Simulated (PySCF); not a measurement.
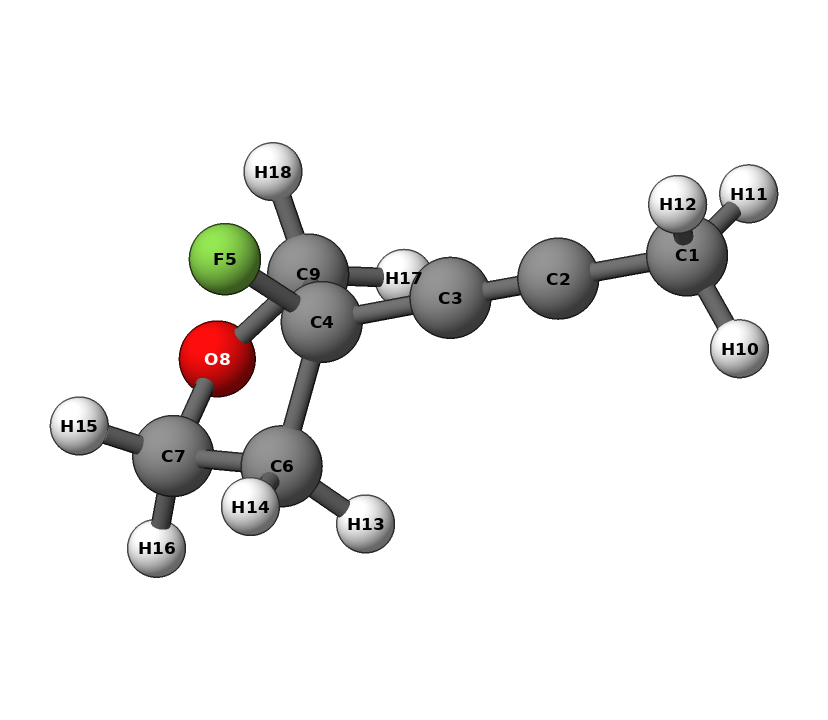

The geometry was computed by an optimisation with PBE0-D3(BJ)/def2-SVP. No frequency run is at hand to confirm it as a minimum. Properties computed with GIAO PBE0/pcSseg-1 NMR shielding, non-relativistic, gas phase (PySCF 2.14.0). Principal shieldings σ11 ≤ σ22 ≤ σ33, span Ω = σ33 − σ11, skew κ = 3(σiso − σ22)/Ω.

Which C atom has the most anisotropic shielding?

C3, with a span of 272 ppm.

Give the shielding tensors of the C atoms.

| atom | σ11 | σ22 | σ33 | σiso | Ω | κ |
| --- | --- | --- | --- | --- | --- | --- |
| C1 | 171.7 | 172.2 | 195.4 | 179.8 | 23.8 | 0.96 |
| C2 | 17.2 | 18.7 | 243.1 | 93.0 | 226.0 | 0.99 |
| C3 | 11.8 | 16.0 | 283.5 | 103.8 | 271.7 | 0.97 |
| C4 | 67.6 | 82.0 | 121.2 | 90.2 | 53.6 | 0.46 |
| C6 | 121.6 | 137.1 | 162.6 | 140.4 | 41.0 | 0.25 |
| C7 | 73.7 | 102.5 | 168.4 | 114.9 | 94.7 | 0.39 |
| C9 | 73.6 | 95.7 | 137.9 | 102.4 | 64.3 | 0.31 |

Shieldings and span in ppm.

The PBE0/pcSseg-1 NMR shielding run behind this (18 atoms in its input) took 46 s of wall time on one thread (processor not recorded).
